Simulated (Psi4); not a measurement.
# SiH4S2 (SMILES S[SiH2]S) at revPBE/def2-SVPD

Aim: the vertical ionisation energy of SiH4S2 at revPBE/def2-SVPD, from 2 runs. 

The calculation is run with Psi4 1.11.

2 further runs of the same task are left out: 2 set aside as unsound or not needed.

**1. The molecule**

The species is SiH4S2 (7 atoms), meant as a singlet with charge 0. SMILES: `S[SiH2]S`. Geometry: relaxed at PBE0-D4/def2-TZVP. This is one conformer, not always the lowest.

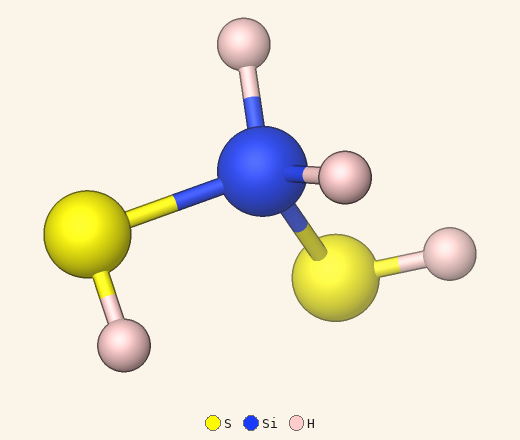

The structure, seen from a chosen angle (sulfur yellow, silicon blue, hydrogen pink).

**2. Energy and gradient at revPBE/def2-SVPD**

input.json reads:

```json
{
 "schema_name": "qcschema_input",
 "schema_version": 1,
 "molecule": {
  "schema_name": "qcschema_molecule",
  "schema_version": 2,
  "symbols": ["S", "Si", "S", "H", "H", "H", "H"],
  "geometry": [-2.72290637, -1.77653153, -1.02971177, 0.00056692, 0.79916518, 0.47054181, 2.94948454, -1.30145438, 2.21362518, -3.58783402, -0.12396603, -2.75559863, 0.90952518, 2.43283341, -1.61949529, -1.01194834, 2.38974766, 2.54243753, 3.57876333, -2.54829568, 0.09146274],
  "molecular_charge": 0,
  "molecular_multiplicity": 1,
  "fix_symmetry": "c1"
 },
 "driver": "gradient",
 "model": {
  "method": "revpbe",
  "basis": "def2-SVPD"
 },
 "keywords": {
  "reference": "rks",
  "puream": true,
  "e_convergence": 1e-09,
  "d_convergence": 1e-08,
  "scf_type": "pk",
  "dft_radial_points": 99,
  "dft_spherical_points": 590
 }
}
```

Started as:

```bash
$ psi4 --qcschema input.json -n 1 --memory 1600MB
```

stdout:

```text
[...]
  Running in c1 symmetry.
[...]
  Nuclear repulsion =  195.375236198068677
[...]
  Multiplicity = 1
[...]
  Nalpha       = 25
  Nbeta        = 25
[...]
    Number of basis functions: 110
[...]
   @RKS iter   1: -1087.68152969596622   -3.03049e-02   3.82965e-03 ADIIS/DIIS
[...]
   @RKS iter  12: -1087.79532923049942   -4.32010e-12   1.81221e-09 DIIS
[...]
    Orbital Energies [Eh]
    ---------------------
    Doubly Occupied:
       1A    -88.066818     2A    -88.064766     3A    -65.466828
       4A     -7.696279     5A     -7.694114     6A     -5.718133
       7A     -5.716125     8A     -5.714756     9A     -5.712587
      10A     -5.708862    11A     -5.706615    12A     -5.105631
      13A     -3.516474    14A     -3.514672    15A     -3.512739
      16A     -0.693890    17A     -0.668860    18A     -0.483106
      19A     -0.391301    20A     -0.385753    21A     -0.330023
      22A     -0.308582    23A     -0.306163    24A     -0.244637
      25A     -0.233668
[...]
  @RKS Final Energy: -1087.79532923049942
   => Energetics <=
    Nuclear Repulsion Energy =            195.3752361980686771
    One-Electron Energy =               -1892.0487381415882737
    Two-Electron Energy =                 682.4134944934122586
    DFT Exchange-Correlation Energy =     -73.5353217803921524
    Empirical Dispersion Energy =           0.0000000000000000
    VV10 Nonlocal Energy =                  0.0000000000000000
    Total Energy =                      -1087.7953292304994193
[...]
 Multipole Moments:
 ------------------------------------------------------------------------------------
     Multipole            Electronic (a.u.)      Nuclear  (a.u.)        Total (a.u.)
 ------------------------------------------------------------------------------------
 L = 1.  Multiply by 2.5417464519 to convert [e a0] to [Debye]
 Dipole X            :          0.1911741           -0.2028979           -0.0117238
 Dipole Y            :         -2.2774548            2.5913415            0.3138868
 Dipole Z            :          1.4369887           -1.8808440           -0.4438554
 Magnitude           :                                                    0.5437554
[...]
  -Total Gradient:
     Atom            X                  Y                   Z
    ------   -----------------  -----------------  -----------------
       1        0.005579164299     0.014269128053    -0.002037918850
       2        0.000455248615    -0.007277261064     0.000399507849
       3       -0.006945104702     0.001779153134    -0.013683161908
       4        0.003992770075    -0.006181908549     0.007345620503
       5       -0.002234843963    -0.004016165052     0.005004869704
       6        0.002337618192    -0.003753723454    -0.005092146907
       7       -0.003182445868     0.005180561671     0.008060742503
[...]
```

The result, in JSON:

```text
{
 "driver": "gradient",
 "model": {
  "method": "revpbe",
  "basis": "def2-SVPD"
 },
 "success": true,
 "return_result": [0.005579164298867329, 0.014269128053413682, -0.002037918849736503, 0.00045524861491630765, -0.007277261063711606, 0.0003995078485218148, -0.006945104701584548, 0.001779153134154901, -0.01368316190838098, 0.003992770074908891, -0.006181908549143966, 0.007345620502662159, -0.0022348439628180755, -0.004016165051860518, 0.005004869703940984, 0.002337618191707705, -0.0037537234538881775, -0.005092146907220763, -0.003182445868492506, 0.005180561671315448, 0.00806074250323291],
 "properties": {
  "calcinfo_nbasis": 110,
  "calcinfo_nmo": 110,
  "calcinfo_nalpha": 25,
  "calcinfo_nbeta": 25,
  "calcinfo_natom": 7,
  "nuclear_repulsion_energy": 195.37523619806868,
  "return_energy": -1087.7953292304994,
  "return_gradient": [0.005579164298867329, 0.014269128053413682, -0.002037918849736503, 0.00045524861491630765, -0.007277261063711606, 0.0003995078485218148, -0.006945104701584548, 0.001779153134154901, -0.01368316190838098, 0.003992770074908891, -0.006181908549143966, 0.007345620502662159, -0.0022348439628180755, -0.004016165051860518, 0.005004869703940984, 0.002337618191707705, -0.0037537234538881775, -0.005092146907220763, -0.003182445868492506, 0.005180561671315448, 0.00806074250323291],
  "scf_one_electron_energy": -1892.0487381415883,
  "scf_two_electron_energy": 682.4134944934123,
  "scf_xc_energy": -73.53532178039215,
  "scf_dipole_moment": [-0.011723758024387188, 0.3138867571835693, -0.44385536714612606],
  "scf_total_energy": -1087.7953292304994,
  "scf_total_gradient": [0.005579164298867329, 0.014269128053413682, -0.002037918849736503, 0.00045524861491630765, -0.007277261063711606, 0.0003995078485218148, -0.006945104701584548, 0.001779153134154901, -0.01368316190838098, 0.003992770074908891, -0.006181908549143966, 0.007345620502662159, -0.0022348439628180755, -0.004016165051860518, 0.005004869703940984, 0.002337618191707705, -0.0037537234538881775, -0.005092146907220763, -0.003182445868492506, 0.005180561671315448, 0.00806074250323291],
  "scf_iterations": 12
 }
}
```

Run time: 46 s. Hardware: 1 thread of Intel Xeon Platinum 8488C (Sapphire Rapids), shared host; peak memory 0.54 GiB.

**3. The doublet cation: a single-point energy at U-revPBE/def2-SVPD**

run.py reads:

```python
import psi4

psi4.set_memory('1600 MB')
psi4.set_num_threads(1)
psi4.core.set_output_file('h4s2si.out', False)

geom = psi4.geometry("""
1 2
S     -1.440900    -0.940100    -0.544900
Si     0.000300     0.422900     0.249000
S      1.560800    -0.688700     1.171400
H     -1.898600    -0.065600    -1.458200
H      0.481300     1.287400    -0.857000
H     -0.535500     1.264600     1.345400
H      1.893800    -1.348500     0.048400
symmetry c1
""")

psi4.set_options({
    'reference': 'uks',
    'puream': True,
    'e_convergence': 1e-09,
    'd_convergence': 1e-08,
    'scf_type': 'pk',
    'dft_radial_points': 99,
    'dft_spherical_points': 590,
    'maxiter': 200,
})

E, wfn = psi4.energy("revpbe/def2-SVPD", molecule=geom, return_wfn=True)
psi4.oeprop(wfn, "MULLIKEN_CHARGES", "DIPOLE", "WIBERG_LOWDIN_INDICES", title="REVPBE")
print('E =', round(E, 9))
for k, v in sorted(psi4.core.scalar_variables().items()):
    print(f'{k:45s} {v:18.10f}')
```

Started as:

```bash
$ python run.py
```

h4s2si.out:

```text
[...]
  Running in c1 symmetry.
[...]
  Nuclear repulsion =  195.375236159389686
[...]
  Multiplicity = 2
[...]
  Nalpha       = 25
  Nbeta        = 24
[...]
    Number of basis functions: 110
[...]
   @UKS iter   1: -1087.41307164065438    2.38154e-01   2.43913e-03 ADIIS/DIIS
[...]
   @UKS iter  16: -1087.45729910395403   -6.82121e-13   4.47194e-09 DIIS
[...]
   @S^2 Observed:                7.527342774E-01
[...]
    Orbital Energies [Eh]
    ---------------------
    Alpha Occupied:
       1A    -88.313168     2A    -88.307238     3A    -65.674841
       4A     -7.941076     5A     -7.935287     6A     -5.961798
       7A     -5.959675     8A     -5.956493     9A     -5.955234
      10A     -5.953839    11A     -5.951309    12A     -5.315883
      13A     -3.726830    14A     -3.724879    15A     -3.722372
      16A     -0.927004    17A     -0.902923    18A     -0.696961
      19A     -0.612827    20A     -0.602063    21A     -0.540680
      22A     -0.530104    23A     -0.524199    24A     -0.479804
      25A     -0.471059
    Alpha Virtual:
[...]
  @UKS Final Energy: -1087.45729910395403
   => Energetics <=
    Nuclear Repulsion Energy =            195.3752361593896865
    One-Electron Energy =               -1880.7087117328992463
    Two-Electron Energy =                 671.1157113211302203
    DFT Exchange-Correlation Energy =     -73.2395348515746747
    Empirical Dispersion Energy =           0.0000000000000000
    VV10 Nonlocal Energy =                  0.0000000000000000
    Total Energy =                      -1087.4572991039540284
[...]
 Multipole Moments:
 ------------------------------------------------------------------------------------
     Multipole            Electronic (a.u.)      Nuclear  (a.u.)        Total (a.u.)
 ------------------------------------------------------------------------------------
 L = 1.  Multiply by 2.5417464519 to convert [e a0] to [Debye]
 Dipole X            :          0.1056089           -0.2028978           -0.0972889
 Dipole Y            :         -2.2248551            2.5913415            0.3664864
 Dipole Z            :          1.2717493           -1.8808440           -0.6090947
 Magnitude           :                                                    0.7174774
[...]
  Mulliken Charges: (a.u.)
   Center  Symbol    Alpha    Beta     Spin     Total
       1     S     8.39639  7.87446  0.52193 -0.27084
       2    SI     6.85010  6.92806 -0.07796  0.22183
       3     S     8.40031  7.92916  0.47114 -0.32947
       4     H     0.29159  0.32111 -0.02951  0.38730
       5     H     0.39236  0.30490  0.08746  0.30274
       6     H     0.38449  0.33106  0.05343  0.28445
       7     H     0.28476  0.31124 -0.02648  0.40400
   Total alpha = 25.00000, Total beta = 24.00000, Total charge =  1.00000
  Wiberg Bond Indices using Orthogonal Lowdin Orbitals:
[...]
```

Standard output:

```text
E = -1087.457299104
CURRENT ENERGY                                  -1087.4572991040
CURRENT REFERENCE ENERGY                        -1087.4572991040
DD SOLVATION ENERGY                                 0.0000000000
DFT FUNCTIONAL TOTAL ENERGY                     -1087.4572991040
DFT TOTAL ENERGY                                -1087.4572991040
DFT VV10 ENERGY                                     0.0000000000
DFT XC ENERGY                                     -73.2395348516
GRID ELECTRONS ALPHA                               24.9999997394
GRID ELECTRONS BETA                                23.9999998032
GRID ELECTRONS TOTAL                               48.9999995426
NUCLEAR REPULSION ENERGY                          195.3752361594
ONE-ELECTRON ENERGY                             -1880.7087117329
PCM POLARIZATION ENERGY                             0.0000000000
PE ENERGY                                           0.0000000000
SCF ITERATION ENERGY                            -1087.4572991040
SCF ITERATIONS                                     16.0000000000
SCF TOTAL ENERGY                                -1087.4572991040
TWO-ELECTRON ENERGY                               671.1157113211
XC GRID RADIAL POINTS                              99.0000000000
XC GRID SPHERICAL POINTS                          590.0000000000
XC GRID TOTAL POINTS                           392145.0000000000
```

Run time: 62 s. Hardware: 1 thread of Intel Xeon Platinum 8488C (Sapphire Rapids), shared host; peak memory 0.54 GiB.

**4. Outcome**

At revPBE/def2-SVPD:

```
                                          quantity           value
                      singlet SiH4S2: total energy  -1087.79533 Eh
                     singlet SiH4S2: dipole moment          1.38 D
                       singlet SiH4S2: HOMO energy        -6.36 eV
                       singlet SiH4S2: LUMO energy        -1.00 eV
                     singlet SiH4S2: HOMO–LUMO gap         5.36 eV
          singlet SiH4S2: largest force on an atom      0.795 eV/Å
                      doublet cation: total energy  -1087.45730 Eh
doublet cation: HOMO energy (highest over α and β)       -12.39 eV
 doublet cation: LUMO energy (lowest over α and β)       -12.05 eV
                              doublet cation: ⟨S²⟩           0.753
vertical ionisation energy (to the doublet cation)        9.198 eV
```

Removing an electron at fixed nuclei costs 9.20 eV (887 kJ/mol). The largest force (singlet SiH4S2) is 0.79 eV/Å: the shape isn't a stationary point for this species at this level. −ε(HOMO) before ionisation, 6.36 eV, is 2.84 eV below this ionisation energy.
